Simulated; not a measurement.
# Soft modes of LaN

LaN in the cubic space group Pm3̄m; a = 3.124 Å. Frequencies computed with PBEsol by density-functional perturbation theory on 4 × 4 × 4 wavevectors (a plane-wave cutoff of 420 eV and 12 × 12 × 12 k-points), at the computed lattice constants.

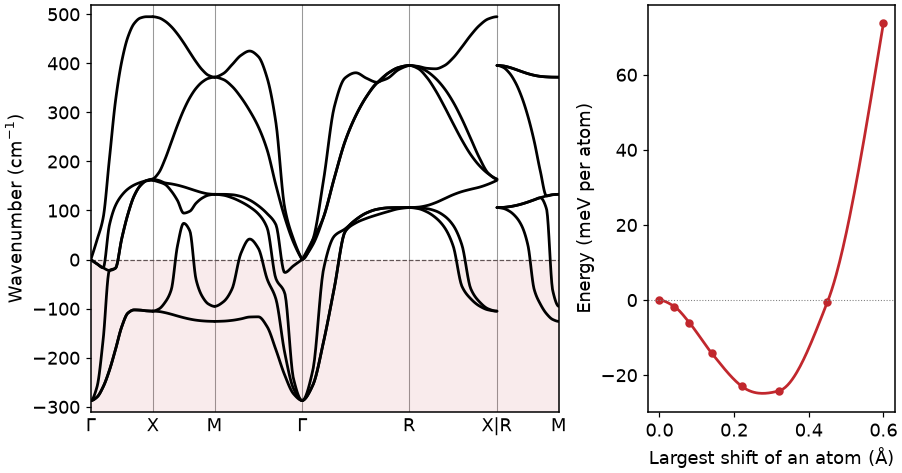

Imaginary frequencies are drawn below zero, as usual. Five branches dip below zero; the softest mode has 287i cm⁻¹, at Γ. A static lattice of this kind isn't a minimum of the energy with PBEsol: displacing the atoms along the softest mode lowers it. The right-hand panel shows the energy as the atoms are moved along this pattern in the fixed cell: it falls to −24.2 meV per atom at a shift of about 0.32 Å and then rises again, one side of a double well. Interpolated over the whole Brillouin zone, roughly 20 % of the modes are imaginary. Vibrations at finite temperature, which this calculation leaves out, can still hold such a structure together.

This is a hypothetical crystal: its structure was drawn up for calculations, not measured.

Measured cost: 4.6 min on 4 threads of Arm Neoverse N1, shared host (DFPT phonons, PBEsol, LaN, 2 atoms, k-mesh 12×12×12, cutoff 420 eV, q-mesh 4×4×4).
